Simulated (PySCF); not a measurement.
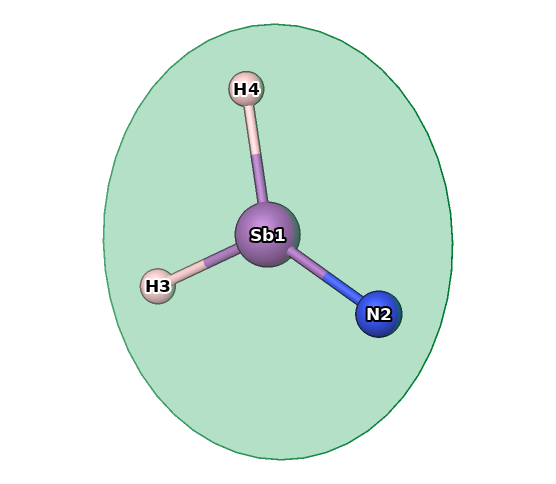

A disc through the centre of mass is drawn in. Depth is shown by fading: the farther an atom, the more it takes the colour of the background. The computed structure is the end point of a PBE0/def2-TZVP with core potentials optimisation.

Is the plane of the disc a mirror plane of the structure?

Yes. The reflection leaves Sb1, N2, H3, H4 in place. The point group is C2v.

Run time: the calculation behind this (4 atoms in its input) took 65 s of wall time on 2 threads (processor not recorded).
